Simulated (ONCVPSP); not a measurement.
# Zn: generating and testing an ONCV potential

Aim: build the potential from the settings below, then test how well it stands in for the atom: other configurations, scattering, ghost states and the plane-wave cutoff that it needs.

Program: ONCVPSP 4.0.1.1 (patched build). Reference atom: PBE, scalar-relativistic, spherical and spin-unpolarised. All values are calculated.

## (1) Starting point

The settings as typed:

```
element                 : zinc (Zn, Z = 30)
type                    : optimised norm-conserving Vanderbilt (ONCV)
frozen core             : [Ne]
valence charge          : 20
reference configuration : 3s2 3p6 3d10 4s2
partial waves           : 3s+4s: rc 0.95 bohr, ncon 4, nbas 7, qcut 12.5 1/bohr, 2 projectors; 3p: rc 1.05 bohr, ncon 5, nbas 8, qcut 12.4 1/bohr, 2 projectors, debl 2.3 Ha; 3d: rc 0.80 bohr, ncon 3, nbas 7, qcut 17.2 1/bohr, 2 projectors, debl 3.1 Ha; f scattering state at 0.04 Ha: rc 1.10 bohr, ncon 4, nbas 9, qcut 8.7 1/bohr, 1 projector
local potential         : polynomial inside 0.60 bohr (lpopt 5, dvloc0 3 Ha)
core correction         : Teter function fitted to the true core (icmod 2), fcfact 0.2
```

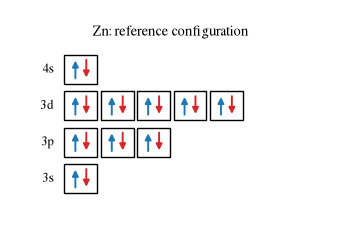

The outer shells as boxes. The arrows follow Hund's rule for the drawing; the calculation itself is spin-unpolarised.

An earlier all-electron run gives the scale for the radii.

All-electron outer shells of the reference configuration (PBE, scalar-relativistic, ld1.x):

| shell | level (eV) | outermost node (bohr) | outermost maximum (bohr) |
| --- | --- | --- | --- |
| 2p | -1004.03 | – | 0.15 |
| 3s | -129.23 | 0.28 | 0.59 |
| 3p | -83.40 | 0.25 | 0.59 |
| 3d | -10.14 | – | 0.57 |
| 4s | -5.98 | 0.85 | 2.09 |
| 4p | -1.12 | 0.92 | 3.08 |

## (2) The generation run

Input file Zn.dat:

```
# ATOM AND REFERENCE CONFIGURATION
# atsym  z   nc   nv     iexc    psfile
  Zn 30.00    3    4        4      upf
#
#   n    l    f
    1    0    2.00
    2    0    2.00
    2    1    6.00
    3    0    2.00
    3    1    6.00
    3    2   10.00
    4    0    2.00
#
# PSEUDOPOTENTIAL AND OPTIMIZATION
# lmax
    3
#
#   l,   rc,      ep,       ncon, nbas, qcut
    0    0.95    0.00    4    7   12.50
    1    1.05    0.00    5    8   12.40
    2    0.80    0.00    3    7   17.20
    3    1.10    0.04    4    9    8.70
#
# LOCAL POTENTIAL
# lloc, lpopt,  rc(5),   dvloc0
    4    5    0.60    3.00
#
# VANDERBILT-KLEINMAN-BYLANDER PROJECTORs
# l, nproj, debl
    0    2    1.90
    1    2    2.30
    2    2    3.10
    3    1    2.70
#
# MODEL CORE CHARGE
# icmod, fcfact, rcfact
    2    0.20    1.00
#
# LOG DERIVATIVE ANALYSIS
# epsh1, epsh2, depsh
   -6.00    5.00    0.04
#
# OUTPUT GRID
# rlmax, drl
    6.00    0.01
#
# TEST CONFIGURATIONS
# ncnf
    4
# nvcnf
#   n    l    f
    4
    3    0    2.00
    3    1    6.00
    3    2   10.00
    4    0    1.00
#
    4
    3    0    2.00
    3    1    6.00
    3    2   10.00
    4    0    0.00
#
    4
    3    0    2.00
    3    1    6.00
    3    2    9.00
    4    0    0.00
#
    5
    3    0    2.00
    3    1    6.00
    3    2   10.00
    4    0    0.00
    4    1    2.00
#
```

On the command line:

```console
$ oncvpsp.x < Zn.dat > Zn.out
```

Output in Zn.out (without the consistency checks and plot data):

```text
ONCVPSP  (Optimized Norm-Conservinng Vanderbilt PSeudopotential)
scalar-relativistic version 4.0.1.1, modified

#   n    l    f        energy (Ha)
    1    0    2.00    -3.5006446E+02
    2    0    2.00    -4.2567923E+01
    2    1    6.00    -3.6897366E+01
    3    0    2.00    -4.7492011E+00
    3    1    6.00    -3.0649849E+00
    3    2   10.00    -3.7265387E-01
    4    0    2.00    -2.1971926E-01

Reference configufation results
  iterations    29
  all-electron total energy (Ha)   -1.79601874D+03

Begin loop to  construct optimized pseudo wave functions
and semi-local pseudopoentials for all angular momenta

Calculating optimized projector #   1

 for l=   0

    Fraction of norm inside rc  0.859528
    Optimizing pswf for qcut=  12.49 a_B^-1,  ecut=  78.03 Ha
    Residual kinetic energy error=  1.39D-05 Ha

    Energy error per electron        Cutoff
         Ha          eV             Ha
         0.01000     0.27211       48.56
         0.00100     0.02721       60.80
         0.00010     0.00272       70.27
         0.00001     0.00027       85.65

Calculating optimized projector #   2

 for l=   0

    Fraction of norm inside rc  0.025755
    Optimizing pswf for qcut=  12.49 a_B^-1,  ecut=  78.03 Ha
    Residual kinetic energy error=  4.01D-06 Ha

    Energy error per electron        Cutoff
         Ha          eV             Ha
         0.01000     0.27211       32.23
         0.00100     0.02721       51.15
         0.00010     0.00272       63.96
         0.00001     0.00027       74.05

WARNING wellstate: negative energy specified for n= 4 l=  1
WARNING scattering state with energy  0.25000000
WARNING will be used for the first projector

   Wellstate for l =  1  n =  4
     eigenvalue =   0.2500
     asymptotic potential =   0.7500
     half-point radius =  3.0922

Calculating optimized projector #   1

 for l=   1

    Fraction of norm inside rc  0.877669
    Optimizing pswf for qcut=  12.40 a_B^-1,  ecut=  76.85 Ha
    Residual kinetic energy error=  4.18D-06 Ha

    Energy error per electron        Cutoff
         Ha          eV             Ha
         0.01000     0.27211       39.39
         0.00100     0.02721       49.32
         0.00010     0.00272       57.48
         0.00001     0.00027       64.79

Calculating optimized projector #   2

 for l=   1

    Fraction of norm inside rc  0.037784
    Optimizing pswf for qcut=  12.40 a_B^-1,  ecut=  76.85 Ha
    Residual kinetic energy error=  1.15D-06 Ha

    Energy error per electron        Cutoff
         Ha          eV             Ha
         0.01000     0.27211       28.79
         0.00100     0.02721       40.42
         0.00010     0.00272       49.97
         0.00001     0.00027       57.70

   Wellstate for l =  2  n =  5
     eigenvalue =   2.7273
     asymptotic potential =   3.2273
     half-point radius =  2.9310

Calculating optimized projector #   1

 for l=   2

    Fraction of norm inside rc  0.520837
    Optimizing pswf for qcut=  17.21 a_B^-1,  ecut= 148.16 Ha
    Residual kinetic energy error=  2.60D-05 Ha

    Energy error per electron        Cutoff
         Ha          eV             Ha
         0.01000     0.27211      104.54
         0.00100     0.02721      123.60
         0.00010     0.00272      138.64
         0.00001     0.00027      288.98

Calculating optimized projector #   2

 for l=   2

    Fraction of norm inside rc  0.050571
    Optimizing pswf for qcut=  17.21 a_B^-1,  ecut= 148.16 Ha
    Residual kinetic energy error=  1.17D-05 Ha

    Energy error per electron        Cutoff
         Ha          eV             Ha
         0.01000     0.27211       92.30
         0.00100     0.02721      115.79
         0.00010     0.00272      133.91
         0.00001     0.00027      149.98

   Wellstate for l =  3  n =  4
     eigenvalue =   0.0400
     asymptotic potential =   0.5400
     half-point radius = 63.6895

Calculating optimized projector #   1

 for l=   3

    Fraction of norm inside rc  0.000000
    Optimizing pswf for qcut=   8.71 a_B^-1,  ecut=  37.95 Ha
    Residual kinetic energy error=  5.53D-06 Ha

    Energy error per electron        Cutoff
         Ha          eV             Ha
         0.01000     0.27211        0.00
         0.00100     0.02721        0.04
         0.00010     0.00272        0.11
         0.00001     0.00027        0.44

Construct Vanderbilt / Kleinmman-Bylander projectors

B matrix Hermiticity error, ll=   0
   1   2    5.7825E-04

  Orthonormal projector coefficients  3.1819E+01  4.3749E+00

B matrix Hermiticity error, ll=   1
   1   2    4.3421E-04

  Orthonormal projector coefficients  1.3271E+01  1.9205E+00

B matrix Hermiticity error, ll=   2
   1   2   -4.0389E-04

  Orthonormal projector coefficients -1.4579E+01 -3.9968E+00

Model core correction analysis
  based on d2Exc/dn_idn_j

d2excae - all-electron derivatives

   -4.422430D-02   -4.108143D-02   -3.009841D-02   -1.791750D-03
   -4.108160D-02   -3.956075D-02   -2.971718D-02   -2.123797D-03
   -3.009875D-02   -2.971738D-02   -2.747084D-02   -6.134413D-03
   -1.791628D-03   -2.123548D-03   -6.133193D-03   -3.284590D-02

d2excps - pseudofunction derivatives with no core correction

   -4.414595D-02   -4.187436D-02   -3.343742D-02   -1.841200D-03
   -4.187432D-02   -4.012474D-02   -3.282936D-02   -2.185384D-03
   -3.343768D-02   -3.282951D-02   -2.938787D-02   -6.293042D-03
   -1.841002D-03   -2.185133D-03   -6.291826D-03   -3.285251D-02

rms 2nd derivative error    1.713691E-03

amplitude prefactor, scale prefactor
    6.1042    1.2937

d2excps - pseudofunction derivatives with core correction

   -4.150474D-02   -3.992713D-02   -3.216459D-02   -1.665980D-03
   -3.992720D-02   -3.871176D-02   -3.181125D-02   -2.054361D-03
   -3.216481D-02   -3.181140D-02   -2.856574D-02   -6.208013D-03
   -1.665848D-03   -2.054108D-03   -6.206796D-03   -3.284143D-02

rms 2nd derivative error    1.354174E-03

Pseudoatom total energy -226.519472

Diagnostic tests using Vanderbilt-Kleinman-Bylander pseudopotentials
  1 or more projectors used as specified by nproj input data

   l    rcore       rmatch      e in        delta e   norm test  slope test

   0   0.9522510   0.9811634  -4.7492011  -0.0000116   1.0002511   1.0002618
   0   0.9522510   0.9811634  -0.2197193   0.0000125   1.0001102   1.0000935

   1   1.0541857   1.0861931  -3.0649849   0.0000036   1.0002168   1.0002396
   1   1.0541857   1.0861931   0.2500000   0.0000768   1.0004605   1.0004605

   2   0.8005897   0.8248974  -0.3726539  -0.0000734   1.0001476   1.0000165
   2   0.8005897   0.8248974   2.7273461  -0.0000722   1.0004989   1.0004989

   3   1.1058621   1.1394384   0.0400000   0.0000915   1.0000036   1.0000036

 Testing for bound ghosts
   n   l    E NL Schr. Eq   E Basis Diag.   E Cutoff

   1   0       -4.749213       -4.749161    208.56
   2   0       -0.219707        0.243553    208.56

   2   1       -3.064981       -3.064903    273.10

   3   2       -0.372727       -0.325137    401.85

 Testing for highly-localized positive-energy ghosts
       l    <radius>/rc     E Basis Diag.   E Cutoff

       0        0.859121       26.071501    208.56  WARNING - GHOST(+)

Test configuration 0

   n   l     f        eae           eps        diff
   1   0  2.0000 -350.06445616
   2   0  2.0000  -42.56792348
   2   1  6.0000  -36.89736575
   3   0  2.0000   -4.74920109   -4.74921272   -1.16D-05
   3   1  6.0000   -3.06498485   -3.06498129    3.56D-06
   3   2 10.0000   -0.37265387   -0.37272725   -7.34D-05
   4   0  2.0000   -0.21971926   -0.21970673    1.25D-05

    Total energies and differences
      AE_ref= -1.79601874D+03  AE_tst= -1.79601874D+03  dif=  0.00D+00
      PS_ref= -2.26519472D+02  PS_tst= -2.26519472D+02  dif= -3.41D-13
      PSP excitation error=  3.41D-13

Test configuration 1

   n   l     f        eae           eps        diff
   1   0  2.0000 -350.42135238
   2   0  2.0000  -42.91734076
   2   1  6.0000  -37.24740084
   3   0  2.0000   -5.10449800   -5.10430338    1.95D-04
   3   1  6.0000   -3.42081080   -3.42060095    2.10D-04
   3   2 10.0000   -0.72618666   -0.72632269   -1.36D-04
   4   0  1.0000   -0.51441851   -0.51437227    4.62D-05

    Total energies and differences
      AE_ref= -1.79601874D+03  AE_tst= -1.79565534D+03  dif=  3.63D-01
      PS_ref= -2.26519472D+02  PS_tst= -2.26156060D+02  dif=  3.63D-01
      PSP excitation error= -1.14D-05

Test configuration 2

   n   l     f        eae           eps        diff
   1   0  2.0000 -350.83756540
   2   0  2.0000  -43.32207430
   2   1  6.0000  -37.65307431
   3   0  2.0000   -5.51656336   -5.51609114    4.72D-04
   3   1  6.0000   -3.83325218   -3.83275055    5.02D-04
   3   2 10.0000   -1.13393886   -1.13417290   -2.34D-04

    Total energies and differences
      AE_ref= -1.79601874D+03  AE_tst= -1.79497759D+03  dif=  1.04D+00
      PS_ref= -2.26519472D+02  PS_tst= -2.25478315D+02  dif=  1.04D+00
      PSP excitation error= -3.88D-06

Test configuration 3

   n   l     f        eae           eps        diff
   1   0  2.0000 -351.62881192
   2   0  2.0000  -44.13272502
   2   1  6.0000  -38.46184034
   3   0  2.0000   -6.28704514   -6.28766999   -6.25D-04
   3   1  6.0000   -4.59603184   -4.59643992   -4.08D-04
   3   2  9.0000   -1.86385530   -1.86397623   -1.21D-04

    Total energies and differences
      AE_ref= -1.79601874D+03  AE_tst= -1.79348800D+03  dif=  2.53D+00
      PS_ref= -2.26519472D+02  PS_tst= -2.23988379D+02  dif=  2.53D+00
      PSP excitation error= -3.53D-04

Test configuration 4

   n   l     f        eae           eps        diff
   1   0  2.0000 -350.21604895
   2   0  2.0000  -42.71095893
   2   1  6.0000  -37.04090446
   3   0  2.0000   -4.90057080   -4.90038974    1.81D-04
   3   1  6.0000   -3.21675514   -3.21656242    1.93D-04
   3   2 10.0000   -0.52061130   -0.52078322   -1.72D-04
   4   1  2.0000   -0.10519490   -0.10518714    7.77D-06

    Total energies and differences
      AE_ref= -1.79601874D+03  AE_tst= -1.79563073D+03  dif=  3.88D-01
      PS_ref= -2.26519472D+02  PS_tst= -2.26131450D+02  dif=  3.88D-01
      PSP excitation error= -5.82D-06
```

It took 7.1 s on 1 thread of Neoverse-N1, shared host.

The projector energies used in the p channel were -3.065, 0.250 Ha; the program set a typed value aside.

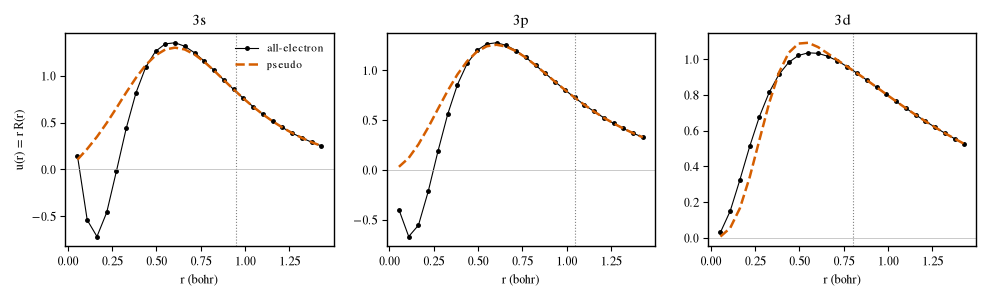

All-electron and pseudo partial waves (3s, 3p, 3d), with the matching radii dotted. The curves join 26 sampled radii, too few to resolve the innermost nodes.

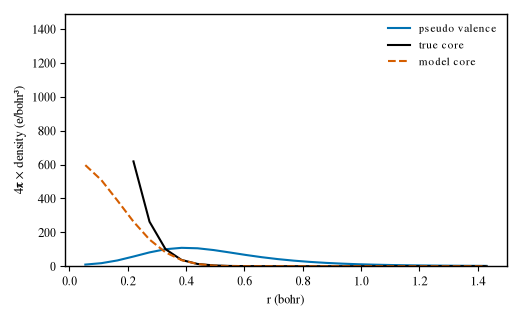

Valence density, true core and model core. The true core is left out near the nucleus, where the program caps it.

## (3) The configuration tests of the same run

Energies count from the reference configuration 3s2 3p6 3d10 4s2; the error is all-electron less pseudo.

```csv
valence configuration,charge,ΔE all-electron (eV),error AE − PS (meV)
3s2 3p6 3d10 4s1,+1,9.889,-0.3
3s2 3p6 3d10 4s0,+2,28.331,-0.1
3s2 3p6 3d9 4s0,+3,68.865,-9.6
3s2 3p6 3d10 4s0 4p2,0,10.558,-0.2
```

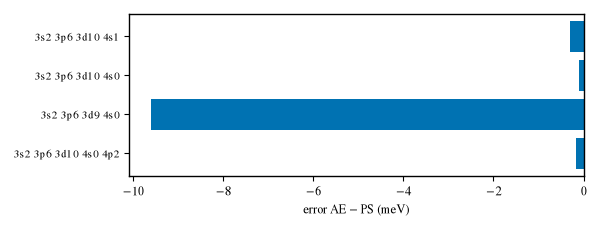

Error of the potential in each test configuration.

## (4) Does it scatter like the atom?

Taken from the files of the generation run. The phase is arctan(r·R′/R) of the radial function R, unwrapped, with energies in Ha. A pole is an energy at which the radial function vanishes at the test radius. The pseudo phase is shifted by a multiple of π to meet the all-electron one at the reference energy. Levels narrower than the energy grid can be missing from the poles. The last column is the largest difference on the grid between −0.5 and +0.5 Ha.

| channel | radius (bohr) | reference (Ha) | poles AE | poles PS | window around the reference with phases within 0.05 rad (Ha) | largest difference near zero (rad) |
| --- | --- | --- | --- | --- | --- | --- |
| s | 0.96 | -0.22 | -2.45 | -2.45 | the whole range | 0.000 |
| p | 1.07 | -3.06 | -1.61 | -1.61 | the whole range | 0.000 |
| d | 0.81 | -0.37 | 3.90 | 3.90 | the whole range | 0.000 |
| f | 1.12 | 0.04 | none | none | the whole range | 0.000 |

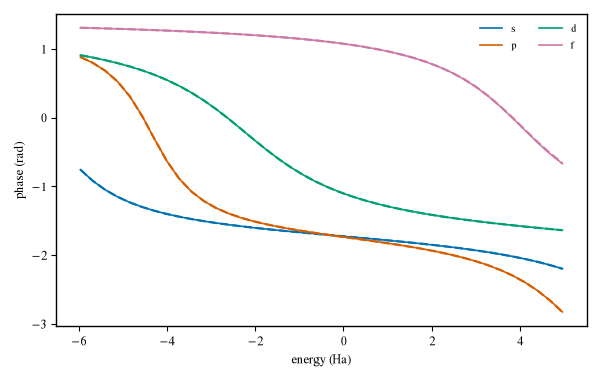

Phases by channel: all-electron solid, pseudo dashed.

## (5) Convergence and ghost test

Read off the output, the cutoffs (Ha) at which the residual kinetic energy of the hardest occupied pseudo-wave falls to 1 and 0.1 mHa per electron: 124 Ha and 139 Ha.

The program's own ghost test: no bound ghost flagged; GHOST(+) flagged for s at 709.4 eV.

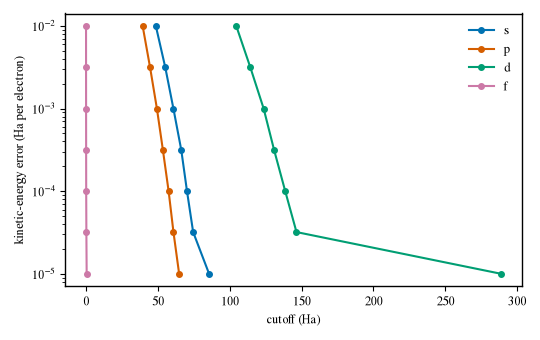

Convergence profile of the first projector's wave in each channel.

## (6) Results

| quantity | value |
| --- | --- |
| cutoffs for 1 and 0.1 mHa per electron, occupied waves | 124 Ha and 139 Ha |
| bound ghosts | none found |
| GHOST(+) flags | s at 709 eV |
| largest test error (AE − PS) | -9.6 meV, for 3s2 3p6 3d9 4s0 |
| largest phase difference near zero energy, channels read | 0.000 rad |
| rms error of d²Exc/dn², without and with the model core | 1.71 and 1.35 mHa |
| projector energies reset by the program | p: -3.065, 0.250 Ha |

What this shows: The worst unpolarised test, 3s2 3p6 3d9 4s0, is off by 9.6 meV on 68.9 eV; by total energies transferability rates as good. It counts as very hard, with 124 Ha needed at the looser tolerance. At the looser tolerance the 3d wave is the slowest; 3s needs 61 Ha. It is free of bound ghosts as far as tested. Near zero energy the phases of the channels with partial waves agree within 0.001 rad. The program also flags highly localised states, GHOST(+) (s).
